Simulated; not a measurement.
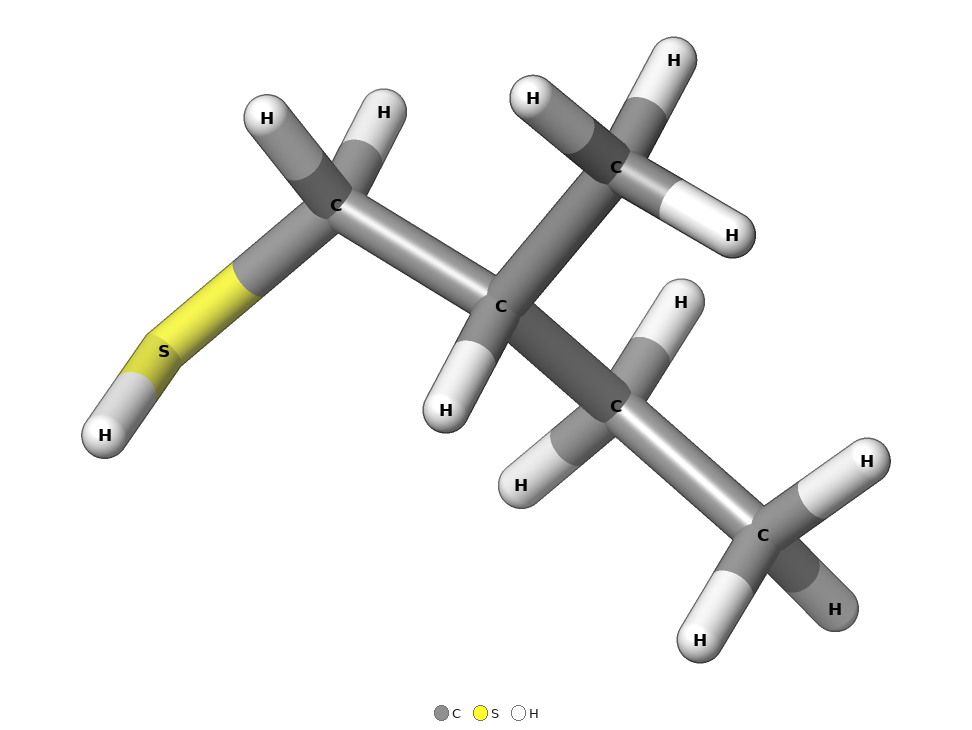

The picture shows the input geometry.

Input file:

```yaml
crystal:
  periodic: [false, false, false]
  atoms:
    - {symbol: C, position_ang: [-1.831238, -1.155343, -0.311686]}
    - {symbol: C, position_ang: [-0.343270, -1.035312, -0.031511]}
    - {symbol: C, position_ang: [0.186435, 0.394196, -0.061349]}
    - {symbol: C, position_ang: [-0.367850, 1.237177, 1.079992]}
    - {symbol: C, position_ang: [1.710500, 0.429656, -0.011096]}
    - {symbol: S, position_ang: [2.563806, -0.315965, -1.424991]}
    - {symbol: H, position_ang: [-2.142387, -2.202140, -0.329076]}
    - {symbol: H, position_ang: [-2.436870, -0.648766, 0.443367]}
    - {symbol: H, position_ang: [-2.081916, -0.721243, -1.284007]}
    - {symbol: H, position_ang: [0.211097, -1.622941, -0.769107]}
    - {symbol: H, position_ang: [-0.113153, -1.471883, 0.949067]}
    - {symbol: H, position_ang: [-0.124850, 0.852467, -1.010155]}
    - {symbol: H, position_ang: [-0.075967, 0.816816, 2.047828]}
    - {symbol: H, position_ang: [0.006995, 2.262928, 1.035160]}
    - {symbol: H, position_ang: [-1.457902, 1.283313, 1.053196]}
    - {symbol: H, position_ang: [2.068445, 1.454044, 0.110175]}
    - {symbol: H, position_ang: [2.070183, -0.135323, 0.854952]}
    - {symbol: H, position_ang: [2.157939, 0.578317, -2.340780]}
basis:
  gaussian: {orbitals: "6-31G*"}
hamiltonian: {xc: {name: r2SCAN}}
correlation: {method: rpa}
md: {timestep: 0.5 fs, n_steps: 20, ensemble: nvt_nose_hoover, temperature: 1000, initial_velocities: maxwell_boltzmann, seed: 111}
```

Command:

```sh
dft run in.yaml --threads 2 --pin off --events-out ev --progress --plain --max-ram 20480MiB --backend cpu
```

Output:

```
Error: forces are implemented only for Hartree–Fock and Kohn–Sham states of molecules, for MP2, coupled cluster and FCI on these and for active spaces without a correction or with SC-NEVPT2: ask for no forces
```

The program refused the input.

Cost: the run behind this (18 atoms in its input) lasted 0.05 s of wall time on 2 threads of AMD EPYC 7R13. The host was shared, so the time is rough. The program was a development build.
